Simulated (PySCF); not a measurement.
# C$_{4}$H$_{9}$O$_{2}$PSi: what the fields show

```xyz
17

C    -0.1328   -1.8797    0.3767
C    -0.3317   -0.3729    0.4015
Si    0.8613    0.4772   -0.8720
P     2.8802    0.1086    0.0288
C    -1.6718    0.0495   -0.0351
O    -2.4153   -0.5782   -0.7601
C    -2.0643    1.4345    0.4436
O    -1.2728    2.2835    0.7549
H    -0.6904   -2.3494    1.1858
H    -0.4965   -2.2851   -0.5644
H     0.9197   -2.1350    0.4908
H    -0.1099    0.0440    1.3854
H     0.5043    1.8740   -1.1192
H     0.7638   -0.2748   -2.1274
H     3.5611    0.8075   -0.9516
H     2.8439    1.2045    0.8764
H    -3.1557    1.6040    0.4759
```

Geometry: GFN2-xTB.

Level of theory: B3LYP/def2-SVPD, SCF density, gas phase in PySCF.

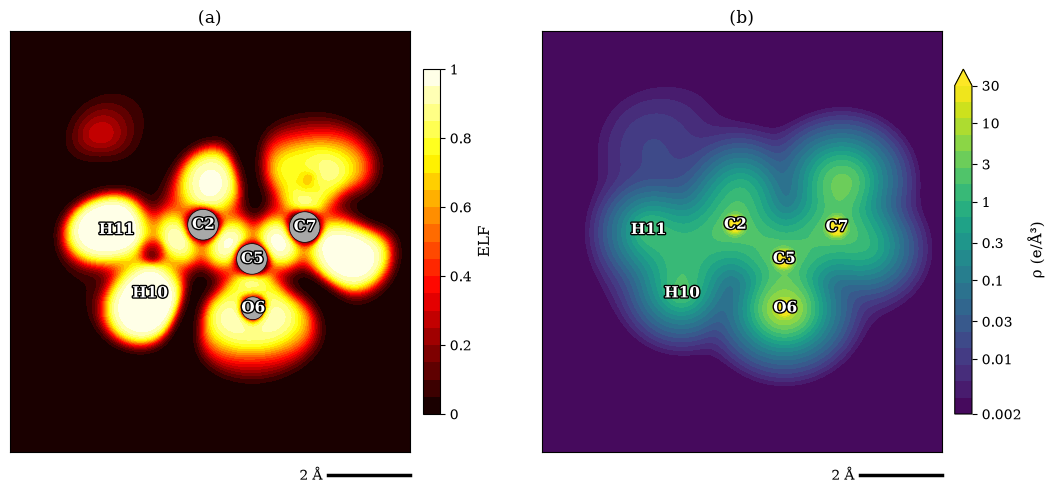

Figure 1. (a) electron localisation function; (b) electron density on the plane of atoms O6, C5 and C7. Grey discs cover the atomic cores in the ELF map.

Interpret the plot.

Answer.
- The plane passes through C, O and H nuclei.
- C–O (1.21 Å): ρ is about 3.3 e/Å³ halfway; the ELF peaks at about 0.85 between the atoms (a short, multiple covalent bond).
- C–C (1.47 Å): the density is about 1.9 e/Å³ at the midpoint; the ELF peaks at about 0.95 between the atoms (localised, covalent bonding).
- C–C (1.52 Å): the density is about 1.8 e/Å³ at the midpoint; the ELF peaks at about 1 between the atoms, as expected for localised, covalent bonding.
- The ELF also peaks beside O6 and O8, away from the bonds: lone-pair regions.

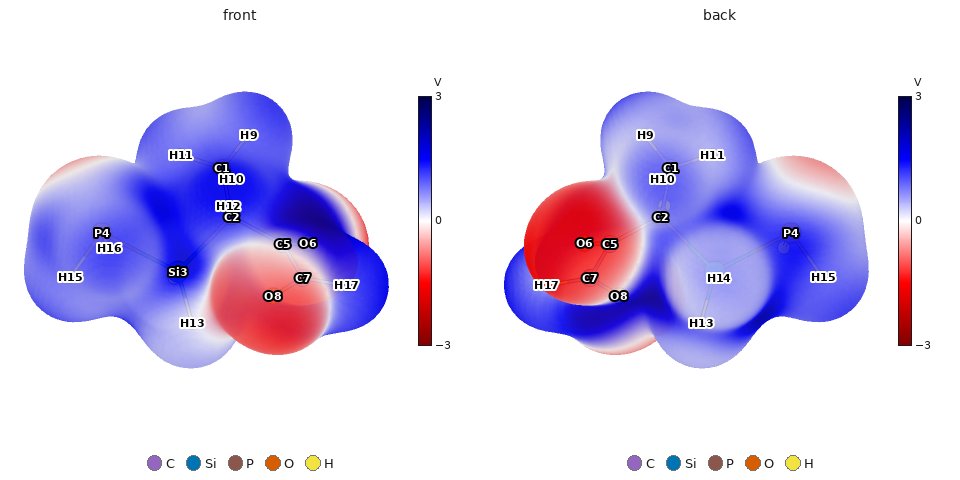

Figure 2. The molecular electrostatic potential painted on the density surface at 0.004 e/bohr³, seen from the front and from behind; red is negative and blue positive.

Describe the electrostatic potential map.

Answer. The most negative region (about −1.5 V) lies over O6, the most positive (about +2.2 V) over Si3, C5 and C7. O6 is a likely acceptor of a hydrogen bond.

How polar is the molecule by this calculation?

Answer. Its dipole moment is 1.37 D.

Time and hardware: the TDDFT B3LYP/def2-SVPD run behind this (17 atoms in its input) took 75 s of wall time on one thread of Arm Neoverse V1, with a peak memory of 0.93 GiB. The host was shared with other jobs.
